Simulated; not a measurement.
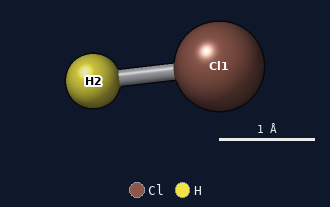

*The input geometry (ball-and-stick view, seen at an oblique angle; atoms are numbered from 1 in the order of the input).*

Bond lengths as drawn: Cl–H 1.34 Å.

## HCl (charge +1): geometry relaxation

The run: geometry relaxation of HCl, charge +1, multiplicity 2. Method and program: UKS PBE0-D4/def2-TZVPP.

Figures and captions count atoms from 1; the log counts them from 0 in places.

### What the program printed
```
The last accepted step is kept in [file] (removed where the run ends without a failure and the disk answers)
Engine: dft, aarch64-unknown-linux-gnu
Functional definition: PBE0
  parameter a = 0.25
  parameter kappa = 0.804
  parameter beta = 0.06672455060314922
  exchange = (1 - a)*pbe_x(kappa = kappa, mu = beta*pi^2/3) + a*exact_x
  correlation = pbe_c(beta = beta)
384 factors; their error is unknown
mean field evaluation 1: about -12521.7828 eV, gradient 1.5e1 eV
mean field evaluation 2: about -12522.3152 eV, gradient 1.1e1 eV
mean field evaluation 4: about -12522.6497 eV, gradient 4.6e-1 eV
mean field evaluation 8: about -12522.6828 eV, gradient 2.1e-3 eV
mean field -12522.68282184 eV, -460.2001055234 hartree, gradient 3.5e-5 eV, S^2 0.754789; 0 other end points of the search recorded, 0 dependent functions left out
the calculation of the forces begins
reference -12522.68283559 eV, -460.2001060288 hartree; 9, 8 occupied and 47, 48 virtual orbitals, 384 factors
relax step   1: F+E_penalty+E_count = -12522.68488474 eV  Δ(F+E_penalty+E_count) = +0.000e0 eV  max|allowed force component| = 5.314e-1 eV/Å  Δτ_max = 0.0000 Å  (26 SCF iters, accepted)
these checks for a lower state are left out or cut short: starts, cluster_reference, orbital_swaps, neighbouring_geometries, increment
384 factors; their error is unknown
mean field evaluation 16: about -12522.6553 eV, gradient 6.7e-4 eV
mean field -12522.68759691 eV, -460.2002810041 hartree, gradient 1.3e-5 eV, S^2 0.754773; 0 other end points of the search recorded, 0 dependent functions left out
the calculation of the forces begins
reference -12522.68761063 eV, -460.2002815082 hartree; 9, 8 occupied and 47, 48 virtual orbitals, 384 factors
relax step   2: F+E_penalty+E_count = -12522.68966020 eV  Δ(F+E_penalty+E_count) = -4.775e-3 eV  max|allowed force component| = 2.423e-1 eV/Å  Δτ_max = 0.0061 Å  (29 SCF iters, accepted)
these checks for a lower state are left out or cut short: starts, cluster_reference, orbital_swaps, neighbouring_geometries, increment
384 factors; their error is unknown
mean field -12522.68877866 eV, -460.2003244326 hartree, gradient 1.3e-5 eV, S^2 0.754762; 0 other end points of the search recorded, 0 dependent functions left out
the calculation of the forces begins
reference -12522.68879235 eV, -460.2003249356 hartree; 9, 8 occupied and 47, 48 virtual orbitals, 384 factors
relax step   3: F+E_penalty+E_count = -12522.69084227 eV  Δ(F+E_penalty+E_count) = -1.182e-3 eV  max|allowed force component| = 9.606e-3 eV/Å  Δτ_max = 0.0050 Å  (29 SCF iters, accepted)
these checks for a lower state are left out or cut short: starts, cluster_reference, orbital_swaps, neighbouring_geometries, increment
384 factors; their error is unknown
mean field evaluation 32: about -12522.6888 eV, gradient 1.8e-2 eV
mean field -12522.68878047 eV, -460.2003244989 hartree, gradient 2.7e-5 eV, S^2 0.754762; 0 other end points of the search recorded, 0 dependent functions left out
the calculation of the forces begins
reference -12522.68879416 eV, -460.2003250019 hartree; 9, 8 occupied and 47, 48 virtual orbitals, 384 factors
relax step   4: F+E_penalty+E_count = -12522.69084406 eV  Δ(F+E_penalty+E_count) = -1.792e-6 eV  max|allowed force component| = 2.985e-4 eV/Å  Δτ_max = 0.0002 Å  (20 SCF iters, accepted)
```

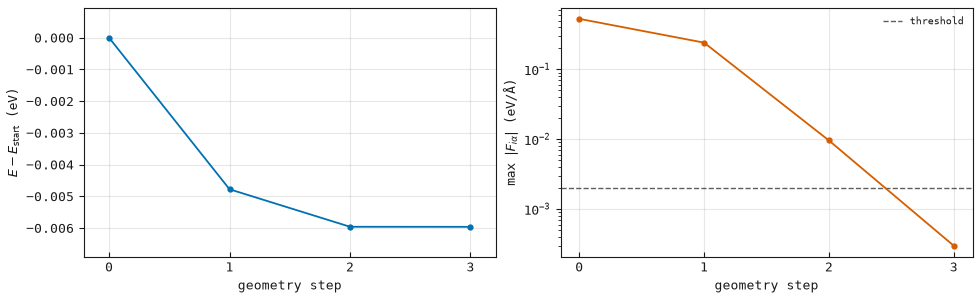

*Progress of the relaxation, step by step (the first geometry is step 0 here and step 1 in the log).*

The largest moves after the best rigid fit, 0.011 Å, are those of Cl1 and H2. By element the largest moves are Cl 0.011 Å, H 0.011 Å. Among the contacts that change: Cl1–H2 1.342 → 1.320 Å. The energy falls by 0.006 eV in 3 geometry steps. The largest force component goes from 0.53 to 0.0003 eV/Å. (Atoms are counted from 1 in the order of the input.)

```
384 factors; their error is unknown
mean field -12522.68878047 eV, -460.2003244989 hartree, gradient 2.7e-5 eV, S^2 0.754762; 1 other end points of the search recorded, 0 dependent functions left out
the calculation of the forces begins
reference -12522.68879416 eV, -460.2003250019 hartree; 9, 8 occupied and 47, 48 virtual orbitals, 384 factors
Total energy: -12522.69085775 eV, -460.2004008376 hartree
Atom 0 at    -0.000000    -0.000000    -0.021487 Å, force    -0.000000    -0.000000     0.000298 eV/Å
Atom 1 at     0.000000     0.000000     1.298657 Å, force     0.000000     0.000000    -0.000298 eV/Å
Dipole moment:    -0.000000    -0.000000     0.328560 e Å
```

### Trajectory as extended XYZ (Å, eV, eV/Å), 4 frames, from step=1 to step=4
```
2
Properties=species:S:1:pos:R:3:forces:R:3 step=1 energy=-12522.68489
Cl    0.0000    0.0000   -0.0325    0.0000   0.0000   0.5314
H     0.0000    0.0000    1.3096    0.0000   0.0000  -0.5314
2
Properties=species:S:1:pos:R:3:forces:R:3 step=2 energy=-12522.68966
Cl    0.0000    0.0000   -0.0263    0.0000   0.0000   0.2423
H     0.0000    0.0000    1.3035    0.0000   0.0000  -0.2423
2
Properties=species:S:1:pos:R:3:forces:R:3 step=3 energy=-12522.69084
Cl    0.0000    0.0000   -0.0213    0.0000   0.0000  -0.0096
H     0.0000    0.0000    1.2985    0.0000   0.0000   0.0096
2
Properties=species:S:1:pos:R:3:forces:R:3 step=4 energy=-12522.69084
Cl    0.0000    0.0000   -0.0215    0.0000   0.0000   0.0003
H     0.0000    0.0000    1.2987    0.0000   0.0000  -0.0003
```

The run was set up as follows.

### Input
```yaml
crystal:
  periodic: [false, false, false]
  atoms:
    - { symbol: Cl, position_ang: [0.0, 0.0, -0.03247012] }
    - { symbol: H, position_ang: [0.0, 0.0, 1.30964012] }
magnetization:
  spin_polarized: true
  initial_magnetization: 1
total_charge: 1
basis:
  gaussian: { orbitals: def2-TZVPP }
hamiltonian:
  xc: pbe0
  dispersion: d4
relax:
  f_tol: 0.002
  max_steps: 150
```

Launched with:
```bash
dft run input.yaml --threads 1 --pin off --max-ram 2560MiB --backend cpu --events-out ev --progress --plain --runs-dir out
```

### Key numbers

| quantity | value |
| --- | --- |
| outcome | converged |
| total energy | −12522.6909 eV |
| mean-field energy | −12522.6888 eV |
| ⟨S²⟩ | 0.755 |
| SCF solution under orbital rotations | stable |
| largest force (length of the vector) at the end | under 0.001 eV/Å |
| hardware | 1 thread of Arm Neoverse N1, 98 GiB of memory available, shared host |
| wall time | 5.2 s |
| peak memory | 0.095 GiB |
